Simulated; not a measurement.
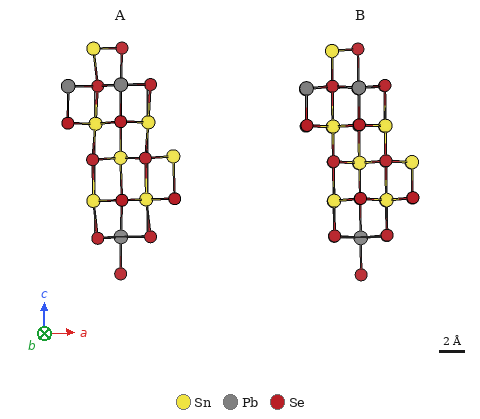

Two geometries of solid Sn3PbSe4 (a generated structure, set up in P1) (coarse preliminary run), drawn at one scale. One is the start of a relaxation, the other its converged end. The picture is a ball-and-stick view of the cell of the calculation, seen along the b axis.

The calculation used DFT PBE, scalar-relativistic, plane waves, PAW. Settings: plane-wave cutoff 420 eV; k-point mesh 6 × 6 × 2; occupations gaussian; smearing width 0.2 eV; no spin polarisation; cell and atoms relaxed; force threshold 0.025 eV/Å; at most 60 steps.

Which one is relaxed?

Answer. Structure B is the relaxed one. The largest move relative to the cell is that of a Se atom, 0.38 Å along [−3 −3 1]. Largest moves by element: Se 0.38 Å, Sn 0.26 Å, Pb 0.05 Å. The drawn cell changes as follows: a 4.339 → 4.305 Å (−0.8 %), b 4.302 → 4.329 Å (+0.6 %), c 12.503 → 12.301 Å (−1.6 %), α 89.8° → 90.7°, β 88.3° → 90.0°, γ 89.0° → 90.0°; the volume changes by −1.7 %. Near-neighbour distances that change, for instance: Se–Sn 3.485 → 2.955 Å, Pb–Se 3.422 → 3.036 Å, Pb–Se 2.742 → 3.080 Å, Pb–Se 3.008 → 3.214 Å. Bond angles that change, for instance: Se–Sn–Se 84.2° → 93.6°, Sn–Se–Sn 85.8° → 93.6°, Se–Pb–Se 92.8° → 85.0°. The space group stays P1 (No. 1). The energy falls by 0.301 eV per cell of the calculation in 5 accepted moves (6 points after the start). Largest force component: 0.67 eV/Å at the start, 0.013 eV/Å at the end. Pressure: 0.24 GPa at the start and 0.00 GPa at the end. At 1 point the geometry stayed and the basis and grid were re-selected for the new cell (energy shift of 0.4 meV per cell of the calculation at most each time).

Timing: the PBE cell relaxation behind this (8 atoms in its input) needed 73 s on 4 threads of Intel Xeon Platinum 8488C (Sapphire Rapids), with a peak memory of 1 GiB. The command was `dft run input.yaml --threads 4 --pin off --max-ram 8192MiB --backend cpu --events-out ev --progress --plain --runs-dir out`. The host was shared, and the program was a development build.
